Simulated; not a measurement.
# Sr on Y(0001): change of the work function

Aim: the work function of Y(0001) at several coverages of Sr (hcp site), and the dipole that each adsorbate carries.

Calculated with an electronic-structure code; plane-wave DFT, PBEsol, built-in PAW.

### Step 1. Starting point

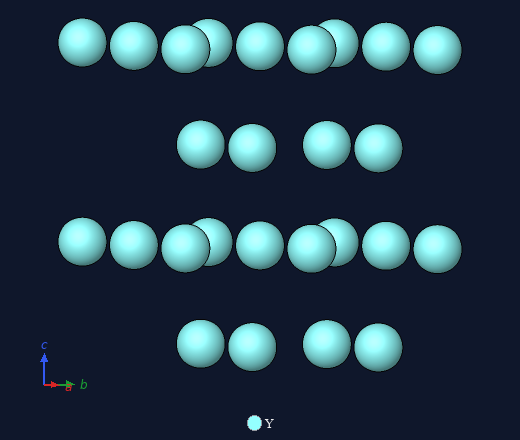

Start, viewed from the side, with the c axis up; yttrium teal. 2×2×1 cells are drawn. Some periodic images of atoms are drawn too.

The cell holds 4 atoms: 4 Y. Its edges and angles: a = 3.650 Å, b = 3.650 Å, c = 26.601 Å, α = 90.0°, β = 90.0°, γ = 60.0°. Vacuum lies along c.

Coordinates:

```
Y
1.0
     3.65000    0.00000    0.00000
     1.82500    3.16099    0.00000
     0.00000    0.00000   26.60122
Y
4
Direct
  0.66667 0.66667 0.33833
  0.00000 0.00000 0.44611
  0.66667 0.66667 0.55389
  0.00000 0.00000 0.66167
```

### Step 2. The clean slab

The bare slab comes first, as the zero from which every change is counted. The two lowest layers are held at bulk places and the upper ones relax. The dipole correction removes the false field that a one-sided slab makes across the periodic vacuum, so each face gets a flat vacuum level of its own.

input.yaml reads:

```yaml
crystal:
  lattice:
    - [3.65, 0.0, 0.0]
    - [1.825, 3.1609927238, 0.0]
    - [0.0, 0.0, 26.601225]
  atoms:
    - { symbol: "Y", position: [0.6666666667, 0.6666666667, 0.3383302837] }
    - { symbol: "Y", position: [0.0, 0.0, 0.4461100946] }
    - { symbol: "Y", position: [0.6666666667, 0.6666666667, 0.5538899054] }
    - { symbol: "Y", position: [0.0, 0.0, 0.6616697163] }
kpoints:
  mp_grid: { grid: [10, 10, 1] }
hamiltonian:
  xc: pbesol
scf:
  occupations: { method: fermi_dirac, width: 0.1 }
  convergence: { dr2_threshold: 1.0e-08 }
efield:
  axis: 3
  dipole_correction: true
  ramp_position: 0.97
  ramp_width: 0.06
relax:
  f_tol: 0.02
  max_steps: 60
  constraints: [{ sites: [0, 1] }]
output:
  write_potential: true
  write_density: true
  volumetric_format: npy
```

Launch:

```bash
$ dft run input.yaml --threads 4 --pin off --max-ram 12288MiB --backend cpu --events-out ev --progress --plain --runs-dir out
```

Numbers of over 12 decimals in the logs are rounded to 6 here.

What it wrote:

```text
Engine: dft, aarch64-unknown-linux-gnu
Pseudopotentials: kind: paw
Pseudopotential: Y, paw, valence charge 11, recommended cutoff 420 eV (normal), Y.paw
Functional definition: PBEsol
  exchange = pbesol_x
  correlation = pbesol_c
Crystal: 4 atoms, lattice volume = 306.915 Å³
Basis set: ecut = 420 eV, 5921 PW (Γ), exchange–correlation on 50×50×360 points (8 copies of the dense FFT grid, shifted against one another)
Bands: 27, of which v1, the nominal top of the filled ones, is band 22 counted from 1 (21 counted from 0)
Symmetry: 6 space group operations
k-points: 14 of 100 (time reversal used)
Non-local potential: Y, projectors of the file, l = 0: 3, l = 1: 2, l = 2: 2, l = 3: 1
PAW form: soft (Blöchl's): semilocal exchange-correlation on the pseudo side does not see the compensation charge
PAW frozen core: Y, regenerated for the run's functional, and the local potential with it (the file was generated under x = pbe(κ = 0.804, μ = 0.219515), c = pbe(β = 0.066725))
PAW one-centre angular grid: Y, 590 points (default); XC on 64 Gauss nodes
Initial density: superposition of atomic densities (neutral atoms: chi_scale 0, normalization atom), corrected by the library's trained network
Initial wavefunctions: pseudopotential atomic-orbital guess
Functional: x = pbesol(κ = 0.804, μ = 0.123457), c = pbesol(β = 0.046)
SCF iter   1: F=—  HF=-15178.796719 eV  |F-HF|=—  |Δ(HF+E_count)|=         —  Δρ=2.83e-3  dr2=4.51e-1  ethr=1.77e-3  p=0.000 e·Å  D=9.23e-15 V/Å  ΔV_dip=-0.00 eV  dr2_dipole=4.66e-7  V_vac-E_F(+/−)=3.08/3.08 eV  ⟨swp⟩=6.6  Hψ=3662  notcnv=0
efield: sawtooth ramp at fractional position 0.9700 (set: `efield.ramp_position`, or a place that a band, a saddle search or an elastic batch's reference lends), width 0.0600; the density the first Hamiltonian is built on has a dipole p = 0.000 e·Å; the dipole correction subtracts the counter field D = 9.23e-15 V/Å, which shifts the + side's vacuum level by -0.00 eV against the − side's; the planar-averaged density in the ramp window peaks in size at 3.3e-5 e/Å³
automatic band count: the SCF goes on with 32 bands, as 27 were too few: the levels above may hold too much charge
preconditioner: auto → LDOS  [metal: Δε(μ)=0.003 eV  Ē_g=2.548 eV  σ=0.100 eV  W_gap=0.01  n_scr=16 (ndim 8)  ℏωp=7.3 eV  f_vac=0.494  D(μ)=10.00/eV (n_scr^D=86)  β→1.0]
SCF iter   2: F=—  HF=-15178.785753 eV  |F-HF|=—  |Δ(HF+E_count)|=   1.10e-2  Δρ=8.26e-4  dr2=3.52e-3  ethr=1.03e-3  p=-0.000 e·Å  D=-2.33e-6 V/Å  ΔV_dip=0.00 eV  dr2_dipole=7.12e-10  V_vac-E_F(+/−)=3.33/3.33 eV  ⟨swp⟩=1.4  Hψ=566  notcnv=0
SCF iter   3: F=—  HF=-15178.785677 eV  |F-HF|=—  |Δ(HF+E_count)|=   7.68e-5  Δρ=4.38e-4  dr2=4.79e-3  ethr=8.01e-6  p=0.000 e·Å  D=5.79e-7 V/Å  ΔV_dip=-0.00 eV  dr2_dipole=1.62e-7  V_vac-E_F(+/−)=3.37/3.37 eV  ⟨swp⟩=2.0  Hψ=712  notcnv=0
SCF iter   4: F=—  HF=-15178.785466 eV  |F-HF|=—  |Δ(HF+E_count)|=   2.11e-4  Δρ=1.52e-4  dr2=2.02e-4  ethr=8.01e-6  p=-0.000 e·Å  D=-2.81e-6 V/Å  ΔV_dip=0.00 eV  dr2_dipole=2.76e-7  V_vac-E_F(+/−)=3.39/3.39 eV  ⟨swp⟩=2.4  Hψ=669  notcnv=0
SCF iter   5: F=—  HF=-15178.785450 eV  |F-HF|=—  |Δ(HF+E_count)|=   1.60e-5  Δρ=3.54e-5  dr2=1.84e-5  ethr=4.59e-7  p=0.000 e·Å  D=5.55e-8 V/Å  ΔV_dip=-0.00 eV  dr2_dipole=4.72e-12  V_vac-E_F(+/−)=3.41/3.41 eV  ⟨swp⟩=2.0  Hψ=700  notcnv=0
SCF iter   6: F=—  HF=-15178.785452 eV  |F-HF|=—  |Δ(HF+E_count)|=   2.60e-6  Δρ=2.21e-5  dr2=3.73e-6  ethr=4.18e-8  p=-0.000 e·Å  D=-3.47e-7 V/Å  ΔV_dip=0.00 eV  dr2_dipole=6.35e-10  V_vac-E_F(+/−)=3.42/3.42 eV  ⟨swp⟩=2.0  Hψ=603  notcnv=0
SCF iter   7: F=—  HF=-15178.785511 eV  |F-HF|=—  |Δ(HF+E_count)|=   5.88e-5  Δρ=9.19e-6  dr2=1.42e-6  ethr=8.48e-9  p=0.000 e·Å  D=1.05e-7 V/Å  ΔV_dip=-0.00 eV  dr2_dipole=1.26e-9  V_vac-E_F(+/−)=3.42/3.42 eV  ⟨swp⟩=2.0  Hψ=639  notcnv=0
SCF iter   8: F=—  HF=-15178.785511 eV  |F-HF|=—  |Δ(HF+E_count)|=   3.34e-8  Δρ=3.10e-6  dr2=4.55e-8  ethr=3.23e-9  p=-0.000 e·Å  D=-1.04e-7 V/Å  ΔV_dip=0.00 eV  dr2_dipole=2.04e-11  V_vac-E_F(+/−)=3.42/3.42 eV  ⟨swp⟩=2.4  Hψ=624  notcnv=0
SCF iter   9: F=—  HF=-15178.785511 eV  |F-HF|=—  |Δ(HF+E_count)|=   1.49e-8  Δρ=9.61e-7  dr2=1.44e-8  ethr=2.27e-11  p=-0.000 e·Å  D=-8.18e-8 V/Å  ΔV_dip=0.00 eV  dr2_dipole=3.95e-13  V_vac-E_F(+/−)=3.42/3.42 eV  ⟨swp⟩=8.9  Hψ=2660  notcnv=0
SCF iter  10: F=-15178.785511 eV  HF=-15178.785511 eV  |F-HF|=6.37e-10  |Δ(HF+E_count)|=   3.58e-9  Δρ=2.26e-7  dr2=9.49e-10  ethr=2.27e-11  p=-0.000 e·Å  D=-3.48e-8 V/Å  ΔV_dip=0.00 eV  dr2_dipole=2.04e-13  V_vac-E_F(+/−)=3.42/3.42 eV  ⟨swp⟩=7.7  Hψ=2262  notcnv=0
SCF 1 converged in 10 iterations: F = -15178.785511 eV  dr2 = 9.49e-10
  greatest PAW one-centre occupation: 0.993 electrons in one spin orbital (limit 2), on the Y atom at site 0 (counted from 0), in its partial waves of l = 0
relax step   1: F+E_penalty+E_count = -15178.78551117 eV  Δ(F+E_penalty+E_count) = +0.000e0 eV  max|allowed force component| = 3.214e-1 eV/Å  Δτ_max = 0.0000 Å  (10 SCF iters, accepted)
Bands: 32, of which v1, the nominal top of the filled ones, is band 22 counted from 1 (21 counted from 0)
Initial density: handed on by an earlier stage of this run
Initial wavefunctions: those handed on with the density
iter 1 solved again at ethr=2.77e-3 eV; its pass at ethr=3.10e-3 eV (dr2=1.22e0 eV) is discarded
SCF iter   1: F=—  HF=-15178.873860 eV  |F-HF|=—  |Δ(HF+E_count)|=         —  Δρ=4.89e-3  dr2=1.28e0  ethr=2.77e-3  p=-0.000 e·Å  D=-2.85e-8 V/Å  ΔV_dip=0.00 eV  dr2_dipole=9.46e-3  V_vac-E_F(+/−)=3.47/3.47 eV  ⟨swp⟩=1.0  Hψ=1704  notcnv=0
efield: sawtooth ramp at fractional position 0.9700 (set: `efield.ramp_position`, or a place that a band, a saddle search or an elastic batch's reference lends), width 0.0600; the density the first Hamiltonian is built on has a dipole p = -0.000 e·Å; the dipole correction subtracts the counter field D = -2.85e-8 V/Å, which shifts the + side's vacuum level by +0.00 eV against the − side's; the planar-averaged density in the ramp window peaks in size at 6.6e-7 e/Å³
preconditioner: auto → LDOS  [metal: Δε(μ)=0.033 eV  Ē_g=2.617 eV  σ=0.100 eV  W_gap=0.08  n_scr=16 (ndim 8)  ℏωp=7.3 eV  f_vac=0.503  D(μ)=8.17/eV (n_scr^D=60)  β→1.0]
SCF iter   2: F=—  HF=-15178.822592 eV  |F-HF|=—  |Δ(HF+E_count)|=   5.13e-2  Δρ=2.02e-3  dr2=9.27e-2  ethr=2.77e-3  p=0.012 e·Å  D=6.80e-3 V/Å  ΔV_dip=-0.18 eV  dr2_dipole=2.69e-2  V_vac-E_F(+/−)=3.24/3.42 eV  ⟨swp⟩=2.1  Hψ=475  notcnv=0
SCF iter   3: F=—  HF=-15178.816607 eV  |F-HF|=—  |Δ(HF+E_count)|=   5.98e-3  Δρ=7.63e-4  dr2=1.43e-2  ethr=2.11e-4  p=0.005 e·Å  D=2.83e-3 V/Å  ΔV_dip=-0.08 eV  dr2_dipole=3.09e-4  V_vac-E_F(+/−)=3.35/3.42 eV  ⟨swp⟩=2.4  Hψ=602  notcnv=0
SCF iter   4: F=—  HF=-15178.815999 eV  |F-HF|=—  |Δ(HF+E_count)|=   6.08e-4  Δρ=2.78e-4  dr2=1.09e-3  ethr=3.26e-5  p=0.004 e·Å  D=2.25e-3 V/Å  ΔV_dip=-0.06 eV  dr2_dipole=2.61e-4  V_vac-E_F(+/−)=3.36/3.42 eV  ⟨swp⟩=1.3  Hψ=453  notcnv=0
SCF iter   5: F=—  HF=-15178.815925 eV  |F-HF|=—  |Δ(HF+E_count)|=   7.44e-5  Δρ=6.99e-5  dr2=4.95e-5  ethr=2.48e-6  p=0.003 e·Å  D=1.60e-3 V/Å  ΔV_dip=-0.04 eV  dr2_dipole=4.71e-6  V_vac-E_F(+/−)=3.38/3.42 eV  ⟨swp⟩=2.0  Hψ=542  notcnv=0
SCF iter   6: F=—  HF=-15178.815924 eV  |F-HF|=—  |Δ(HF+E_count)|=   1.80e-7  Δρ=2.75e-5  dr2=9.20e-6  ethr=1.12e-7  p=0.002 e·Å  D=9.85e-4 V/Å  ΔV_dip=-0.03 eV  dr2_dipole=2.90e-7  V_vac-E_F(+/−)=3.40/3.42 eV  ⟨swp⟩=2.1  Hψ=549  notcnv=0
SCF iter   7: F=—  HF=-15178.815986 eV  |F-HF|=—  |Δ(HF+E_count)|=   6.15e-5  Δρ=1.53e-5  dr2=2.97e-6  ethr=2.09e-8  p=0.001 e·Å  D=6.89e-4 V/Å  ΔV_dip=-0.02 eV  dr2_dipole=3.12e-7  V_vac-E_F(+/−)=3.40/3.42 eV  ⟨swp⟩=2.0  Hψ=642  notcnv=0
SCF iter   8: F=—  HF=-15178.815986 eV  |F-HF|=—  |Δ(HF+E_count)|=   6.15e-8  Δρ=4.19e-6  dr2=2.23e-7  ethr=6.75e-9  p=0.001 e·Å  D=5.95e-4 V/Å  ΔV_dip=-0.02 eV  dr2_dipole=7.87e-9  V_vac-E_F(+/−)=3.41/3.42 eV  ⟨swp⟩=2.1  Hψ=631  notcnv=0
SCF iter   9: F=—  HF=-15178.815986 eV  |F-HF|=—  |Δ(HF+E_count)|=   5.01e-8  Δρ=1.38e-6  dr2=2.60e-8  ethr=5.08e-10  p=0.001 e·Å  D=5.61e-4 V/Å  ΔV_dip=-0.01 eV  dr2_dipole=8.38e-9  V_vac-E_F(+/−)=3.41/3.42 eV  ⟨swp⟩=2.4  Hψ=667  notcnv=0
SCF iter  10: F=-15178.815986 eV  HF=-15178.815986 eV  |F-HF|=7.02e-9  |Δ(HF+E_count)|=   5.99e-9  Δρ=6.23e-7  dr2=9.01e-9  ethr=2.27e-11  p=0.001 e·Å  D=5.55e-4 V/Å  ΔV_dip=-0.01 eV  dr2_dipole=1.38e-10  V_vac-E_F(+/−)=3.41/3.42 eV  ⟨swp⟩=8.0  Hψ=2524  notcnv=0
SCF 2 converged in 10 iterations: F = -15178.815986 eV  dr2 = 9.01e-9
  greatest PAW one-centre occupation: 0.993 electrons in one spin orbital (limit 2), on the Y atom at site 3 (counted from 0), in its partial waves of l = 0
relax step   2: F+E_penalty+E_count = -15178.81598603 eV  Δ(F+E_penalty+E_count) = -3.047e-2 eV  max|allowed force component| = 2.074e-2 eV/Å  Δτ_max = 0.1933 Å  (10 SCF iters, accepted)
SCF iter   1: F=—  HF=-15178.817394 eV  |F-HF|=—  |Δ(HF+E_count)|=         —  Δρ=7.78e-4  dr2=4.90e-2  ethr=6.56e-4  p=0.001 e·Å  D=5.55e-4 V/Å  ΔV_dip=-0.01 eV  dr2_dipole=6.96e-3  V_vac-E_F(+/−)=3.41/3.43 eV  ⟨swp⟩=2.2  Hψ=783  notcnv=0
efield: sawtooth ramp at fractional position 0.9700 (set: `efield.ramp_position`, or a place that a band, a saddle search or an elastic batch's reference lends), width 0.0600; the density the first Hamiltonian is built on has a dipole p = 0.001 e·Å; the dipole correction subtracts the counter field D = 5.55e-4 V/Å, which shifts the + side's vacuum level by -0.01 eV against the − side's; the planar-averaged density in the ramp window peaks in size at 5.5e-7 e/Å³
preconditioner: auto → LDOS  [metal: Δε(μ)=0.016 eV  Ē_g=2.592 eV  σ=0.100 eV  W_gap=0.04  n_scr=16 (ndim 8)  ℏωp=7.3 eV  f_vac=0.501  D(μ)=9.10/eV (n_scr^D=84)  β→1.0]
SCF iter   2: F=—  HF=-15178.816233 eV  |F-HF|=—  |Δ(HF+E_count)|=   1.16e-3  Δρ=2.86e-4  dr2=7.62e-4  ethr=1.11e-4  p=0.002 e·Å  D=1.39e-3 V/Å  ΔV_dip=-0.04 eV  dr2_dipole=3.05e-4  V_vac-E_F(+/−)=3.39/3.43 eV  ⟨swp⟩=1.0  Hψ=560  notcnv=0
SCF iter   3: F=—  HF=-15178.816210 eV  |F-HF|=—  |Δ(HF+E_count)|=   2.24e-5  Δρ=1.32e-4  dr2=4.51e-4  ethr=1.73e-6  p=0.001 e·Å  D=8.74e-4 V/Å  ΔV_dip=-0.02 eV  dr2_dipole=8.61e-6  V_vac-E_F(+/−)=3.40/3.42 eV  ⟨swp⟩=2.1  Hψ=683  notcnv=0
SCF iter   4: F=—  HF=-15178.816198 eV  |F-HF|=—  |Δ(HF+E_count)|=   1.25e-5  Δρ=6.75e-5  dr2=8.04e-5  ethr=1.03e-6  p=0.001 e·Å  D=7.87e-4 V/Å  ΔV_dip=-0.02 eV  dr2_dipole=2.72e-6  V_vac-E_F(+/−)=3.40/3.42 eV  ⟨swp⟩=1.0  Hψ=448  notcnv=0
SCF iter   5: F=—  HF=-15178.816191 eV  |F-HF|=—  |Δ(HF+E_count)|=   6.54e-6  Δρ=1.47e-5  dr2=4.87e-6  ethr=1.83e-7  p=0.001 e·Å  D=6.82e-4 V/Å  ΔV_dip=-0.02 eV  dr2_dipole=5.95e-7  V_vac-E_F(+/−)=3.41/3.42 eV  ⟨swp⟩=1.0  Hψ=448  notcnv=0
SCF iter   6: F=—  HF=-15178.816250 eV  |F-HF|=—  |Δ(HF+E_count)|=   5.89e-5  Δρ=4.98e-6  dr2=1.43e-7  ethr=1.11e-8  p=0.001 e·Å  D=6.13e-4 V/Å  ΔV_dip=-0.02 eV  dr2_dipole=6.29e-9  V_vac-E_F(+/−)=3.41/3.42 eV  ⟨swp⟩=2.0  Hψ=523  notcnv=0
SCF iter   7: F=—  HF=-15178.816250 eV  |F-HF|=—  |Δ(HF+E_count)|=   7.73e-8  Δρ=2.07e-6  dr2=8.34e-8  ethr=3.26e-10  p=0.001 e·Å  D=5.73e-4 V/Å  ΔV_dip=-0.02 eV  dr2_dipole=2.36e-8  V_vac-E_F(+/−)=3.41/3.42 eV  ⟨swp⟩=2.0  Hψ=731  notcnv=0
SCF iter   8: F=-15178.816250 eV  HF=-15178.816250 eV  |F-HF|=3.41e-9  |Δ(HF+E_count)|=   3.93e-9  Δρ=7.40e-7  dr2=6.41e-9  ethr=2.27e-11  p=0.001 e·Å  D=5.59e-4 V/Å  ΔV_dip=-0.01 eV  dr2_dipole=1.06e-9  V_vac-E_F(+/−)=3.41/3.42 eV  ⟨swp⟩=7.0  Hψ=2754  notcnv=0
SCF 3 converged in 8 iterations: F = -15178.816250 eV  dr2 = 6.41e-9
relax step   3: F+E_penalty+E_count = -15178.81625025 eV  Δ(F+E_penalty+E_count) = -2.642e-4 eV  max|allowed force component| = 2.550e-3 eV/Å  Δτ_max = 0.0251 Å  (8 SCF iters, accepted)
NSCF: frozen V_eff on 14 k-points
the band table was solved once a step of the walk had ended and its energy, with any forces and stress, was formed, with the checks that follow a solve (2072 applications of the Hamiltonian). They found nothing against the state; the energy, forces and stress were not computed again (output.eigenvalues in the input reference)
WARN: The output density's exchange-correlation potential varies sharply where the density is thin. Do not read a vacuum level from v_tot or v_xc, or from such a field of the output density. On a cell that repeats whose density bears no net charge and no dipole along the vacuum's axis use v_es (v_loc + v_h of the components); under efield.dipole_correction with no amplitude use v_es + v_field, which holds any externa [...]
SCF converged after 8 iterations
Free energy (F): -15178.816250 eV
Harris-Foulkes:  -15178.816250 eV  (|F-HF|=3.41e-9)
Internal energy: -15178.517402 eV  (E = F + TS)
E sigma→0 (E₀):  -15178.666826 eV
Entropy (-TS):   -0.298848 eV (-74.712 meV/atom)
Fermi energy:    2.128745 eV
Dipole field:    D = 0.000523 V/Å  (p = 0.000888 e·Å, saw-weighted, corrected)
Work function:   Φ+ = 3.4098 eV   Φ− = 3.4237 eV
Levels:          The Fermi level and band energies are counted from a zero that moves with the ramp; work functions are not
--- Per-component energies (eV) ---
  E_band       = -806.688897
  E_kinetic    = 1215.237287
  E_local      = -25752.523422  (includes V_loc(G=0)·N_el)
  E_nonlocal   = 207.479539
  E_hartree    = 12264.541588
  E_xc         = -682.783489
  E_vxc        = -787.268135  (∫ρ·V_xc dr)
  E_paw        = -11093.805166  (= ΣΔE_a)
  E_vpaw       = -218.697812  (= ΣTr[D̂ρ^β])
  E_aug_tail   = 0.000010  (compensation charges beyond the density's cutoff)
  E_efield     = 0.000000  (sawtooth field / dipole correction)
  E_vefield    = 0.001572  (∫n·V_field dr)
  E_ewald      = 8662.741159
  E_core_change = 0.595091  (= ΣΔE_core)
  E_smearing   = -0.298848  (= −TS)
  E_closure    = 0.000000  (closes the sum)
  Σ components = -15178.816250   (vs F -15178.816250, Δ=0.00e0)
--- Forces (eV/Å), atoms counted from 1 ---
  atom   1  Y     -0.00000000     0.00000000     0.31089464
  atom   2  Y     -0.00000000    -0.00000000    -0.31382373
  atom   3  Y     -0.00000000     0.00000000     0.00036857
  atom   4  Y      0.00000000    -0.00000000     0.00255025
  max |Σ_I F_I| component: 1.03e-5 eV/Å
--- Band table (eV; the first three rows and the last of 14) ---
  k-point 0: bands = [... 18 lower, -0.7254, 0.0813, 2.2909, 2.3250, 3.0105, 3.3822, 3.6192, 3.6192, ... 6 higher]
  k-point 1: bands = [... 18 lower, -0.5302, 0.2775, 2.2811, 2.3563, 2.8091, 3.2324, 3.3955, 3.4327, ... 6 higher]
  k-point 2: bands = [... 18 lower, -0.0153, 0.7770, 2.1357, 2.3361, 2.3735, 2.8103, 2.8853, 3.2324, ... 6 higher]
  k-point 13: bands = [... 18 lower, 1.4289, 1.6906, 1.7447, 1.9686, 2.1594, 2.4525, 2.5534, 2.7129, ... 6 higher]
--- Relaxed structure (3 steps of the walk, 3 accepted, 0 SCFs on fresh bases) ---
  F+E_penalty+E_count = -15178.81625025 eV   max|allowed force component| = 2.550e-3 eV/Å
  atoms:
    - { symbol: Y, position: [0.666667, 0.666667, 0.3383302837] }
    - { symbol: Y, position: [0.0, 0.0, 0.4461100946] }
    - { symbol: Y, position: [0.666667, 0.666667, 0.551839] }
    - { symbol: Y, position: [0, 0, 0.653460] }
```

Wall time 10 s (4 threads of Arm Neoverse V1, shared host); peak memory 0.61 GiB.

Step by step:

| step | energy less that of the first step (eV) | largest force component (eV/Å) |
| --- | --- | --- |
| 1 | 0.0000 | 0.3214 |
| 2 | -0.0305 | 0.0207 |
| 3 | -0.0307 | 0.0026 |

The run keeps the 6 symmetry operations that it works with, so distortions that break them were not tested.

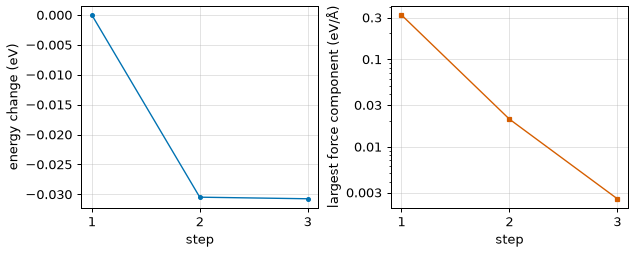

Energy and largest force along the relaxation.

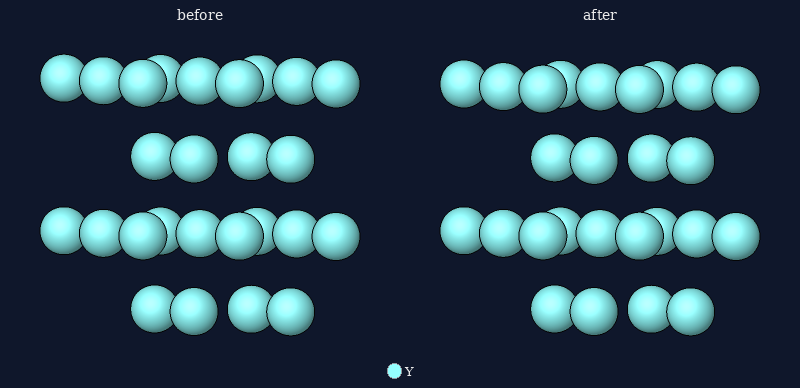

Before and after, at one scale.

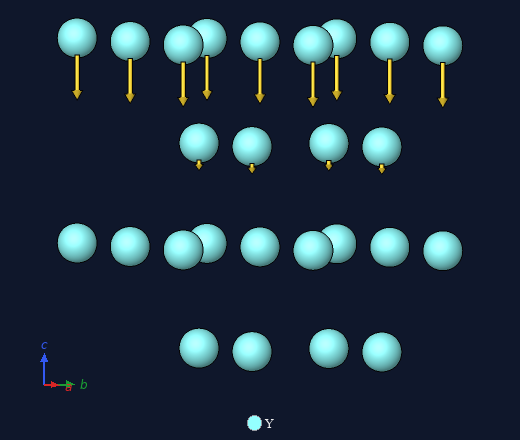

Displacements in the relaxation, exaggerated; the longest in the cell stands for 0.22 Å. 2×2×1 cells are drawn. Some periodic images of atoms are drawn too.

The atoms that moved most (Å):

| atom | dx | dy | dz | length |
| --- | --- | --- | --- | --- |
| Y4 | 0.000 | 0.000 | -0.218 | 0.218 |
| Y3 | 0.000 | 0.000 | -0.055 | 0.055 |

The relaxed structure:

```xyz
4
Lattice="3.6500 0.0000 0.0000 1.8250 3.1610 0.0000 0.0000 0.0000 26.6012" Properties=species:S:1:pos:R:3
Y     3.6500    2.1073    9.0000
Y     0.0000    0.0000   11.8671
Y     3.6500    2.1073   14.6796
Y     0.0000    0.0000   17.3828
```

Numbers from this step:

```
energy at zero smearing   : -15178.6668 eV
work function, upper face : 3.410 eV
dipole along the normal   : 8.88e-4 e·Å
```

Running mean over 2.867 Å of the planar mean; the ramp of the sawtooth is left out. Electron's electrostatic potential energy less the Fermi level against z:

| z (Å) | electron's electrostatic potential energy less the Fermi level (eV) |
| --- | --- |
| 4 | 3.42 |
| 6 | 3.08 |
| 8 | -4.02 |
| 10 | -5.49 |
| 12 | -5.42 |
| 14 | -5.50 |
| 16 | -6.21 |
| 18 | -5.24 |
| 20 | 2.71 |
| 22 | 3.40 |

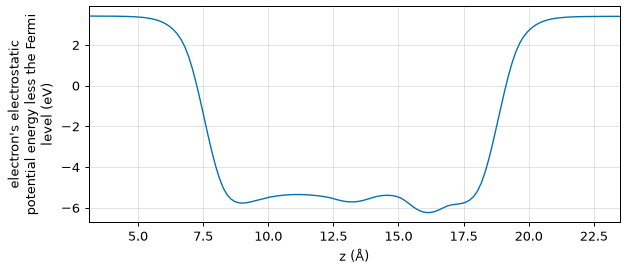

Electron's electrostatic potential energy less the Fermi level, plotted against z.

The relaxation took 3 steps and lowered the energy by 0.031 eV; the largest force on the free atoms ends at 0.0026 eV/Å.

The work function of the upper face is 3.41 eV.

[end of part 1 of 5]

[Logs are printed without paths, hosts, clocks, repeated set-up lines and the standing remarks that a program may print on its own settings, such as how far it seeks lower states.]

[Hosts, paths, dates, database ids (printed as entryN), source tags and the programs' standing remarks are cut or masked in the printed files.]

[Maps of the electrostatic potential energy from the program leave out the sawtooth potential of an applied field or a dipole correction, so their vacuum need not be flat; planar profiles and work functions include it.]
